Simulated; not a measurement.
**C2H5BFNS: molecular dynamics**

The plan is to follow the molecule's vibrations and see whether its bonds hold. The start is relaxed first. Runs: 150 steps of 0.5 fs under a Langevin thermostat at 200 K; 150 steps of 0.5 fs at constant energy, with velocities drawn for 100 K. SMILES of the start: FC1(S)BNC1.

All numbers below are computed with an electronic-structure code (RKS CAM-B3LYP-D4/6-31G).

## Step 1: The structure to begin with

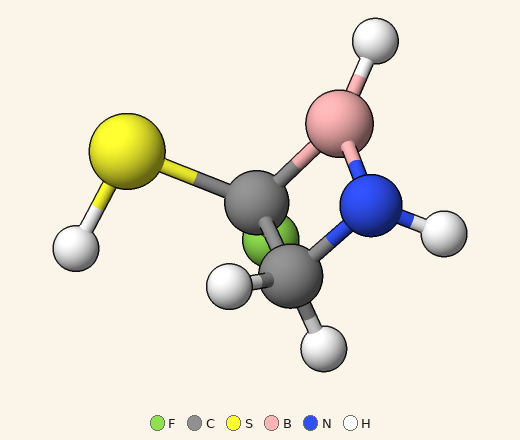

The starting structure, seen from a chosen angle (fluorine green, carbon grey, sulfur yellow, boron pink, nitrogen blue, hydrogen white).

As a file:

```xyz
11

F     0.1629   -1.3315   -1.3199
C     0.2653   -0.5896   -0.1490
S     1.7130   -1.0875    0.7762
B    -0.9884   -0.5839    0.7454
N    -1.0848    0.9283    0.4779
C     0.1142    0.9017   -0.3105
H     2.6403   -0.7362   -0.2578
H    -1.7019   -1.3717    1.2940
H    -1.9053    1.1451   -0.0807
H     0.9312    1.4773    0.1891
H    -0.0811    1.1910   -1.3442
```

## Step 2: Relaxing the start

Contents of input.yaml:

```yaml
crystal:
  periodic: [false, false, false]
  atoms:
    - { symbol: F, position_ang: [0.1629, -1.3315, -1.3199] }
    - { symbol: C, position_ang: [0.2653, -0.5896, -0.149] }
    - { symbol: S, position_ang: [1.713, -1.0875, 0.7762] }
    - { symbol: B, position_ang: [-0.9884, -0.5839, 0.7454] }
    - { symbol: "N", position_ang: [-1.0848, 0.9283, 0.4779] }
    - { symbol: C, position_ang: [0.1142, 0.9017, -0.3105] }
    - { symbol: H, position_ang: [2.6403, -0.7362, -0.2578] }
    - { symbol: H, position_ang: [-1.7019, -1.3717, 1.294] }
    - { symbol: H, position_ang: [-1.9053, 1.1451, -0.0807] }
    - { symbol: H, position_ang: [0.9312, 1.4773, 0.1891] }
    - { symbol: H, position_ang: [-0.0811, 1.191, -1.3442] }
basis:
  gaussian: { orbitals: "6-31G" }
hamiltonian:
  xc: cam_b3lyp
  dispersion: d4
relax:
  f_tol: 0.02
  max_steps: 40
scf:
  lower_state_search: "off"
```

Command:

```
$ dft run input.yaml --threads 1 --pin off --max-ram 2048MiB --backend cpu --events-out ev --progress --plain --runs-dir out
```

What it wrote, cut to the lines that bear on the results:

```text
Warning: RAYON_NUM_THREADS=1 ignored (pool sized by the plan → 1); use --threads N
[...]
Functional definition: CAM-B3LYP
[...]
966 factors; integrals over basis functions are off by at most 1.9e-4 eV
375 factors; integrals over basis functions are off by at most 3.9e-7 eV
[...]
mean field -17866.16733822 eV, -656.5695395563 hartree, gradient 2.8e-6 eV, S^2 0.000000; 0 other end points of the search recorded, 0 dependent functions left out
[...]
reference -17866.16744839 eV, -656.5695436052 hartree; 27, 27 occupied and 41, 41 virtual orbitals, 966 factors
relax step   1: F+E_penalty+E_count = -17866.38999800 eV  Δ(F+E_penalty+E_count) = +0.000e0 eV  max|allowed force component| = 3.050e0 eV/Å  Δτ_max = 0.0000 Å  (16 SCF iters, accepted)
[...]
relax step   4: F+E_penalty+E_count = -17867.69422735 eV  Δ(F+E_penalty+E_count) = -1.509e-1 eV  max|allowed force component| = 2.159e0 eV/Å  Δτ_max = 0.1937 Å  (19 SCF iters, accepted)
[...]
relax step   7: F+E_penalty+E_count = -17867.85623837 eV  Δ(F+E_penalty+E_count) = -4.069e-2 eV  max|allowed force component| = 4.797e-1 eV/Å  Δτ_max = 0.1941 Å  (20 SCF iters, accepted)
[...]
relax step  10: F+E_penalty+E_count = -17867.87256796 eV  Δ(F+E_penalty+E_count) = -4.051e-3 eV  max|allowed force component| = 5.305e-2 eV/Å  Δτ_max = 0.0358 Å  (20 SCF iters, accepted)
[...]
relax step  11: F+E_penalty+E_count = -17867.87277048 eV  Δ(F+E_penalty+E_count) = -2.025e-4 eV  max|allowed force component| = 5.486e-2 eV/Å  Δτ_max = 0.0424 Å  (20 SCF iters, accepted)
[...]
relax step  12: F+E_penalty+E_count = -17867.87321094 eV  Δ(F+E_penalty+E_count) = -4.405e-4 eV  max|allowed force component| = 1.317e-2 eV/Å  Δτ_max = 0.0123 Å  (21 SCF iters, accepted)
Total energy: -17867.87332261 eV, -656.6322333263 hartree
Atom 0 at     0.305757    -1.409543    -1.396967 Å, force    -0.001762    -0.005689    -0.006158 eV/Å
Atom 1 at     0.303747    -0.669455    -0.177077 Å, force    -0.011370     0.013144     0.002780 eV/Å
Atom 2 at     1.790657    -1.128452     0.830803 Å, force     0.001219    -0.000690     0.006683 eV/Å
Atom 3 at    -1.097365    -0.606942     0.626956 Å, force     0.010804    -0.012239    -0.000272 eV/Å
Atom 4 at    -1.177782     0.759580     0.349243 Å, force    -0.004518     0.013172    -0.002853 eV/Å
Atom 5 at     0.073735     0.849120    -0.445721 Å, force     0.009989    -0.012100     0.005487 eV/Å
Atom 6 at     2.738535    -0.602771    -0.015993 Å, force    -0.001774    -0.000036    -0.001905 eV/Å
Atom 7 at    -1.802727    -1.349964     1.217392 Å, force     0.000841     0.000072    -0.001429 eV/Å
Atom 8 at    -1.805910     1.517237     0.563075 Å, force    -0.000032    -0.001124     0.002118 eV/Å
Atom 9 at     0.822355     1.524398    -0.025876 Å, force    -0.004185     0.002403    -0.002997 eV/Å
Atom 10 at    -0.085601     1.059792    -1.505334 Å, force     0.000789     0.003086    -0.001454 eV/Å
Dipole moment:    -0.156782     0.763265    -0.017718 e Å
Checks for a lower state left out: stability, starts, cluster_reference, orbital_swaps, neighbouring_geometries, increment
```

Run time: 57 s. Hardware: 1 thread of Arm Neoverse V1, shared host; peak memory 0.19 GiB.

Step by step:

```
step  energy from step 1 (eV)  largest force component (eV/Å)
   1                   0.0000                          3.0497
   2                  -0.7654                          2.4478
   3                  -1.1533                          2.1567
   4                  -1.3042                          2.1588
   5                  -1.3218                          1.0043
   6                  -1.4256                          0.5777
   7                  -1.4662                          0.4797
   8                  -1.4785                          0.1754
  9x                  -1.4771                          0.3735
  10                  -1.4826                          0.0530
  11                  -1.4828                          0.0549
  12                  -1.4832                          0.0132
```

Step 1 is the start. 1 step was tried and not accepted (marked x).

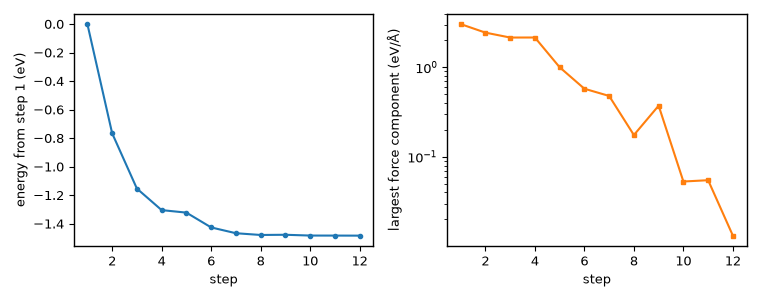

Energy and largest force along the relaxation.

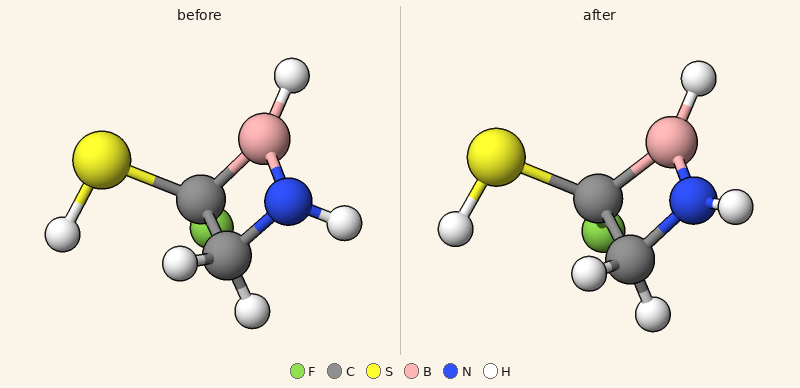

The structure before (left) and after (right), drawn at the same scale.

After: Bond lengths: F1–C2 1.427 Å, C2–S3 1.854 Å, C2–B4 1.617 Å, B4–N5 1.397 Å, C2–C6 1.559 Å, N5–C6 1.485 Å, S3–H7 1.375 Å, B4–H8 1.182 Å, N5–H9 1.007 Å, C6–H10 1.092 Å, C6–H11 1.092 Å. Angles (14 of 19 angles, heavy atoms first): F1–C2–S3 109.6°, F1–C2–B4 116.5°, F1–C2–C6 111.0°, S3–C2–B4 115.7°, S3–C2–C6 116.9°, B4–C2–C6 85.4°, C2–B4–N5 89.4°, B4–N5–C6 96.7°, C2–C6–N5 88.5°, C2–S3–H7 97.1°, C2–B4–H8 137.8°, N5–B4–H8 132.8°, B4–N5–H9 136.9°, C6–N5–H9 126.4°.

## Step 3: Run 1

150 steps of 0.5 fs under a Langevin thermostat at 200 K, from the relaxed start.

Contents of input.yaml:

```yaml
crystal:
  periodic: [false, false, false]
  atoms:
    - { symbol: F, position_ang: [0.305757, -1.409543, -1.396967] }
    - { symbol: C, position_ang: [0.303747, -0.669455, -0.177077] }
    - { symbol: S, position_ang: [1.790657, -1.128452, 0.830803] }
    - { symbol: B, position_ang: [-1.097365, -0.606942, 0.626956] }
    - { symbol: "N", position_ang: [-1.177782, 0.75958, 0.349243] }
    - { symbol: C, position_ang: [0.073735, 0.84912, -0.445721] }
    - { symbol: H, position_ang: [2.738535, -0.602771, -0.015993] }
    - { symbol: H, position_ang: [-1.802727, -1.349964, 1.217392] }
    - { symbol: H, position_ang: [-1.80591, 1.517237, 0.563075] }
    - { symbol: H, position_ang: [0.822355, 1.524398, -0.025876] }
    - { symbol: H, position_ang: [-0.085601, 1.059792, -1.505334] }
basis:
  gaussian: { orbitals: "6-31G" }
hamiltonian:
  xc: cam_b3lyp
  dispersion: d4
md:
  timestep: 0.5
  n_steps: 150
  ensemble: nvt_langevin
  temperature: 200.0
  initial_velocities: maxwell_boltzmann
  seed: 250282
  friction: 0.005
scf:
  lower_state_search: "off"
```

Command:

```
$ dft run input.yaml --threads 1 --pin off --max-ram 2048MiB --backend cpu --events-out ev --progress --plain --runs-dir out
```

What it wrote, cut to the lines that bear on the results:

```text
Warning: RAYON_NUM_THREADS=1 ignored (pool sized by the plan → 1); use --threads N
[...]
[... 1 set-up line as earlier in the session ...]
[...]
964 factors; integrals over basis functions are off by at most 1.9e-4 eV
375 factors; integrals over basis functions are off by at most 3.9e-7 eV
[...]
mean field -17867.65504926 eV, -656.6242119289 hartree, gradient 7.5e-6 eV, S^2 0.000000; 0 other end points of the search recorded, 0 dependent functions left out
[...]
reference -17867.65516050 eV, -656.6242160168 hartree; 27, 27 occupied and 41, 41 virtual orbitals, 964 factors
md step     0: t =     0.00 fs  T =   181.8 K  F+E_penalty+E_count = -17867.87324290 eV  E_kin = 0.258520 eV  (15 SCF iters)
[...]
md step    18: t =     9.00 fs  T =   105.0 K  F+E_penalty+E_count = -17867.76694895 eV  E_kin = 0.149329 eV  (21 SCF iters, 3 dispersion substeps)
[...]
md step    36: t =    18.00 fs  T =   108.2 K  F+E_penalty+E_count = -17867.75920998 eV  E_kin = 0.153775 eV  (21 SCF iters, 3 dispersion substeps)
[...]
md step    54: t =    27.00 fs  T =   145.6 K  F+E_penalty+E_count = -17867.76068808 eV  E_kin = 0.207028 eV  (21 SCF iters, 3 dispersion substeps)
[...]
md step    72: t =    36.00 fs  T =   157.4 K  F+E_penalty+E_count = -17867.74483824 eV  E_kin = 0.223863 eV  (21 SCF iters, 3 dispersion substeps)
md step    73: t =    36.50 fs  T =   154.7 K  F+E_penalty+E_count = -17867.74126598 eV  E_kin = 0.219896 eV  (21 SCF iters, 3 dispersion substeps)
md step    74: t =    37.00 fs  T =   152.7 K  F+E_penalty+E_count = -17867.73218187 eV  E_kin = 0.217163 eV  (21 SCF iters, 3 dispersion substeps)
```

## Step 4: More of the same log: dynamics from the start

Output, continued, cut to the lines that bear on the results:

```text
md step    75: t =    37.50 fs  T =   148.9 K  F+E_penalty+E_count = -17867.72252136 eV  E_kin = 0.211762 eV  (21 SCF iters, 3 dispersion substeps)
[...]
md step    94: t =    47.00 fs  T =   148.0 K  F+E_penalty+E_count = -17867.70592004 eV  E_kin = 0.210387 eV  (21 SCF iters, 3 dispersion substeps)
[...]
md step   113: t =    56.50 fs  T =   160.1 K  F+E_penalty+E_count = -17867.66499233 eV  E_kin = 0.227611 eV  (15 SCF iters, 3 dispersion substeps)
[...]
md step   132: t =    66.00 fs  T =   164.4 K  F+E_penalty+E_count = -17867.69218105 eV  E_kin = 0.233819 eV  (21 SCF iters, 3 dispersion substeps)
[...]
md step   149: t =    74.50 fs  T =   218.7 K  F+E_penalty+E_count = -17867.72329860 eV  E_kin = 0.310978 eV  (21 SCF iters, 3 dispersion substeps)
[...]
Atom 2 at     1.633284    -1.227559     1.096123 Å, force    -0.829247     0.186430    -0.351824 eV/Å
Atom 3 at    -1.217124    -0.587967     0.371651 Å, force     0.339074    -0.447834     0.026021 eV/Å
Atom 4 at    -1.248062     0.756517    -0.010216 Å, force    -1.687457     1.467364     1.032728 eV/Å
Atom 5 at     0.140952     0.882105    -0.439931 Å, force     0.551198    -0.330590    -0.539377 eV/Å
Atom 6 at     2.759206    -0.884955     0.414084 Å, force     0.243553     0.161646    -0.250901 eV/Å
Atom 7 at    -1.980023    -1.344519     0.918687 Å, force     0.250427     0.433313    -0.341815 eV/Å
Atom 8 at    -1.903847     1.569991     0.107096 Å, force     0.947205    -1.475134    -0.265730 eV/Å
Atom 9 at     0.752574     1.543795     0.166913 Å, force     0.075838     0.114211     0.135711 eV/Å
Atom 10 at     0.218046     1.135390    -1.495993 Å, force     0.284141     0.031259    -0.127938 eV/Å
Dipole moment:    -0.140906     0.758271    -0.024612 e Å
Checks for a lower state left out: stability, starts, cluster_reference, orbital_swaps, neighbouring_geometries, increment
```

Wall time 9.5 min (1 thread of Arm Neoverse V1, shared host); peak memory 0.15 GiB.

## Step 5: The trajectory

One step in 8; energies are changes from step 0:

```csv
time (fs),T (K),potential energy change (meV/atom)
0.0,182,0.0
4.0,114,8.6
8.0,93,10.9
12.0,110,9.3
16.0,111,10.3
20.0,112,10.6
24.0,147,8.7
28.0,132,12.2
32.0,111,15.4
36.0,157,11.7
40.0,159,12.0
44.0,109,18.2
48.0,162,14.4
52.0,181,13.9
56.0,166,17.7
60.0,175,16.3
64.0,177,15.1
68.0,206,13.0
72.0,217,11.7
75.0,220,13.7
```

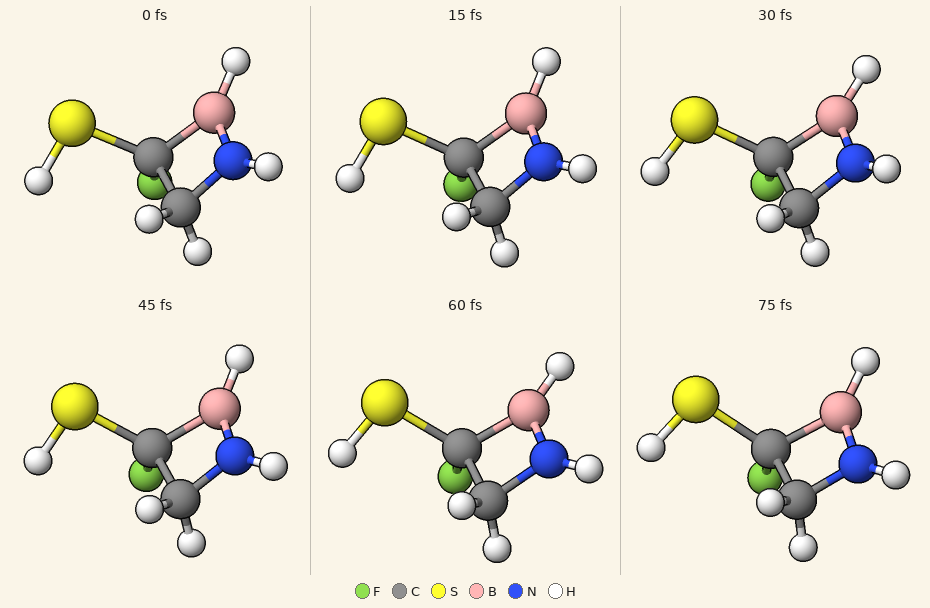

Six frames of the run, seen from a chosen angle. Sticks join atoms within a bonding distance in each frame.

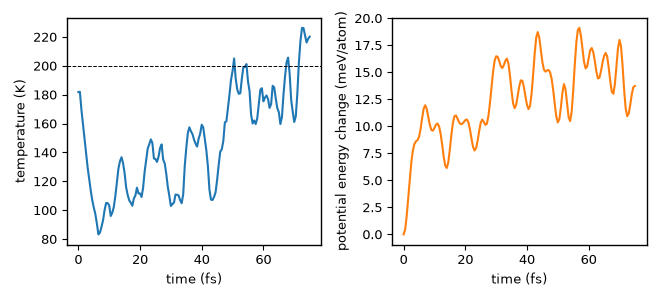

Traces against time; each panel has its own scale. The dashed line is the set temperature.

## Step 6: Snapshots as a file

Extended XYZ, with forces in eV/Å:

```xyz
11
time_fs=9.5 T=105 dE=0.1056
F     0.363   -1.401   -1.418   -0.212    0.184    0.226
C     0.282   -0.673   -0.188    0.858   -0.042    0.127
S     1.772   -1.128    0.854   -0.664   -0.262    0.405
B    -1.117   -0.620    0.598   -0.119    0.247    0.060
N    -1.180    0.762    0.344   -0.401    0.090   -0.346
C     0.080    0.850   -0.419   -0.100    0.027   -0.280
H     2.680   -0.751   -0.062    0.576    0.232   -0.481
H    -1.780   -1.395    1.190   -0.192    0.050   -0.037
H    -1.823    1.544    0.369   -0.073   -0.375    0.558
H     0.800    1.536    0.026    0.206   -0.132    0.009
H    -0.085    1.099   -1.465    0.122   -0.021   -0.242
11
time_fs=19.0 T=116 dE=0.1125
F     0.403   -1.393   -1.405   -0.111   -0.142   -0.229
C     0.307   -0.676   -0.189   -0.728    0.299    0.442
S     1.748   -1.133    0.876    0.628    0.047   -0.534
B    -1.145   -0.610    0.576    0.783   -0.011   -0.548
N    -1.193    0.762    0.306   -0.970   -0.212    0.470
C     0.087    0.853   -0.433    0.707    0.144    0.011
H     2.685   -0.882   -0.142   -0.290   -0.113    0.602
H    -1.852   -1.375    1.119   -0.202   -0.018    0.114
H    -1.921    1.446    0.530    0.886    0.001   -0.368
H     0.880    1.458    0.040   -0.512    0.061   -0.058
H     0.014    1.112   -1.494   -0.191   -0.056    0.098
11
time_fs=28.0 T=132 dE=0.1337
F     0.435   -1.381   -1.379   -0.243   -0.148   -0.261
C     0.302   -0.659   -0.156    0.240   -0.043   -0.662
S     1.727   -1.143    0.884    0.474   -0.189    0.605
B    -1.148   -0.607    0.532   -0.768   -0.675    0.194
N    -1.225    0.744    0.273    0.571    1.892    0.202
C     0.103    0.857   -0.444   -0.525    0.201    0.674
H     2.712   -0.999   -0.070   -0.195    0.106    0.026
H    -1.983   -1.304    1.019    0.398   -0.117    0.032
H    -1.772    1.553    0.587    0.108   -0.779   -0.423
H     0.818    1.544    0.045   -0.278   -0.304   -0.307
H    -0.035    1.071   -1.502    0.218    0.056   -0.080
11
time_fs=37.5 T=149 dE=0.1507
F     0.459   -1.369   -1.354   -0.127   -0.334   -0.886
C     0.304   -0.642   -0.158    0.086   -0.019    0.127
S     1.704   -1.162    0.914   -0.403   -0.125    1.308
B    -1.174   -0.624    0.480   -0.281    0.821    0.363
N    -1.210    0.771    0.237   -1.336    0.547    0.770
C     0.086    0.868   -0.441    0.478    0.406   -0.651
H     2.654   -1.042   -0.017    0.664    0.186   -0.711
H    -1.955   -1.357    1.008    0.237    0.101   -0.205
H    -1.834    1.573    0.473    0.776   -1.218   -0.431
H     0.774    1.616   -0.022   -0.009   -0.407    0.124
H     0.016    1.032   -1.526   -0.085    0.042    0.193
11
time_fs=47.0 T=148 dE=0.1673
F     0.472   -1.366   -1.358   -0.062   -0.219   -0.673
C     0.311   -0.636   -0.160   -0.637    0.134    0.386
S     1.685   -1.185    0.959    0.225    0.315   -0.222
B    -1.205   -0.596    0.443    1.038   -0.468    0.311
N    -1.218    0.775    0.219   -2.032    1.595   -0.233
C     0.079    0.892   -0.452    0.857   -0.772   -0.337
H     2.634   -0.998   -0.034    0.002   -0.063    0.345
H    -1.881   -1.424    0.938   -0.397    0.159   -0.051
H    -1.942    1.531    0.245    1.121   -1.111    0.213
H     0.806    1.559    0.008   -0.104    0.216    0.051
H     0.019    1.039   -1.539   -0.011    0.213    0.210
11
time_fs=56.0 T=166 dE=0.1951
F     0.487   -1.371   -1.386   -0.315    0.391    0.609
C     0.301   -0.626   -0.144    0.905   -0.628   -0.656
S     1.675   -1.210    1.011    0.154    0.506   -0.753
B    -1.179   -0.597    0.440   -0.679    0.859   -0.242
N    -1.275    0.786    0.176   -0.151    0.544   -0.650
C     0.119    0.884   -0.466   -0.970    0.383    0.882
H     2.714   -0.982    0.090   -0.496   -0.090    0.501
H    -2.000   -1.337    0.823   -0.076   -0.351    0.245
H    -2.027    1.525    0.165    1.405   -1.274    0.183
H     0.767    1.582    0.066    0.114   -0.087    0.009
H     0.073    1.139   -1.523    0.109   -0.252   -0.129
11
time_fs=65.5 T=160 dE=0.1848
F     0.503   -1.360   -1.398   -0.025    0.010    0.175
C     0.345   -0.654   -0.167   -0.793    0.586    0.507
S     1.656   -1.219    1.059   -0.936    0.125    0.060
B    -1.194   -0.560    0.425   -0.102   -1.305   -0.394
N    -1.275    0.772    0.092   -0.642    1.478   -0.295
C     0.118    0.890   -0.460    0.167   -0.437    0.626
H     2.746   -1.000    0.301    0.555    0.208   -0.472
H    -2.048   -1.300    0.806    0.310    0.045    0.173
H    -2.035    1.492    0.160    1.471   -1.004   -0.215
H     0.735    1.546    0.143    0.245    0.227    0.058
H     0.218    1.124   -1.515   -0.250    0.067   -0.223
11
time_fs=75.0 T=220 dE=0.1510
F     0.508   -1.341   -1.406    0.172   -0.094    0.028
C     0.341   -0.649   -0.175   -0.347   -0.046    0.655
S     1.633   -1.228    1.096   -0.829    0.186   -0.352
B    -1.217   -0.588    0.372    0.339   -0.448    0.026
N    -1.248    0.756   -0.010   -1.688    1.467    1.033
C     0.141    0.882   -0.440    0.551   -0.331   -0.539
H     2.759   -0.885    0.414    0.244    0.162   -0.251
H    -1.980   -1.345    0.919    0.250    0.433   -0.342
H    -1.904    1.570    0.107    0.947   -1.475   -0.266
H     0.753    1.544    0.167    0.076    0.114    0.136
H     0.218    1.135   -1.496    0.284    0.031   -0.128
```

Reading of run 1. Against a set 200 K the second half averages 172 K with a spread of 28 K. The bonding pattern survives the run.

## Step 7: Run 2

150 steps of 0.5 fs at constant energy, with velocities drawn for 100 K, starting from the last frame of an earlier run, with new velocities.

Contents of input.yaml:

```yaml
crystal:
  periodic: [false, false, false]
  atoms:
    - { symbol: F, position_ang: [0.507853, -1.340567, -1.40631] }
    - { symbol: C, position_ang: [0.340506, -0.648561, -0.174888] }
    - { symbol: S, position_ang: [1.633284, -1.227559, 1.096123] }
    - { symbol: B, position_ang: [-1.217124, -0.587967, 0.371651] }
    - { symbol: "N", position_ang: [-1.248062, 0.756517, -0.010216] }
    - { symbol: C, position_ang: [0.140952, 0.882105, -0.439931] }
    - { symbol: H, position_ang: [2.759206, -0.884955, 0.414084] }
    - { symbol: H, position_ang: [-1.980023, -1.344519, 0.918687] }
    - { symbol: H, position_ang: [-1.903847, 1.569991, 0.107096] }
    - { symbol: H, position_ang: [0.752574, 1.543795, 0.166913] }
    - { symbol: H, position_ang: [0.218046, 1.13539, -1.495993] }
basis:
  gaussian: { orbitals: "6-31G" }
hamiltonian:
  xc: cam_b3lyp
  dispersion: d4
md:
  timestep: 0.5
  n_steps: 150
  ensemble: nve
  temperature: 100.0
  initial_velocities: maxwell_boltzmann
  seed: 839887
scf:
  lower_state_search: "off"
```

Command:

```
$ dft run input.yaml --threads 1 --pin off --max-ram 2048MiB --backend cpu --events-out ev --progress --plain --runs-dir out
```

What it wrote, cut to the lines that bear on the results:

```text
Warning: RAYON_NUM_THREADS=1 ignored (pool sized by the plan → 1); use --threads N
[...]
[... 1 set-up line as earlier in the session ...]
[...]
965 factors; integrals over basis functions are off by at most 2.0e-4 eV
375 factors; integrals over basis functions are off by at most 4.0e-7 eV
[...]
mean field -17867.50697278 eV, -656.6187702186 hartree, gradient 8.1e-6 eV, S^2 0.000000; 0 other end points of the search recorded, 0 dependent functions left out
[...]
reference -17867.50708582 eV, -656.6187743727 hartree; 27, 27 occupied and 41, 41 virtual orbitals, 965 factors
md step     0: t =     0.00 fs  T =   100.0 K  F+E_penalty+E_count = -17867.72223093 eV  E_kin = 0.116334 eV  conserved = -17867.60589693 eV  (15 SCF iters)
[...]
md step    18: t =     9.00 fs  T =    94.9 K  F+E_penalty+E_count = -17867.71593416 eV  E_kin = 0.110348 eV  conserved = -17867.60558643 eV  (21 SCF iters)
[...]
md step    36: t =    18.00 fs  T =   101.4 K  F+E_penalty+E_count = -17867.72377644 eV  E_kin = 0.117984 eV  conserved = -17867.60579204 eV  (21 SCF iters)
[...]
md step    54: t =    27.00 fs  T =    87.7 K  F+E_penalty+E_count = -17867.70795718 eV  E_kin = 0.102075 eV  conserved = -17867.60588173 eV  (21 SCF iters)
[...]
md step    72: t =    36.00 fs  T =    87.0 K  F+E_penalty+E_count = -17867.70694723 eV  E_kin = 0.101207 eV  conserved = -17867.60573979 eV  (22 SCF iters)
md step    73: t =    36.50 fs  T =    95.8 K  F+E_penalty+E_count = -17867.71732153 eV  E_kin = 0.111502 eV  conserved = -17867.60581997 eV  (22 SCF iters)
md step    74: t =    37.00 fs  T =   110.5 K  F+E_penalty+E_count = -17867.73458975 eV  E_kin = 0.128514 eV  conserved = -17867.60607540 eV  (21 SCF iters)
```

[end of part 1 of 2]
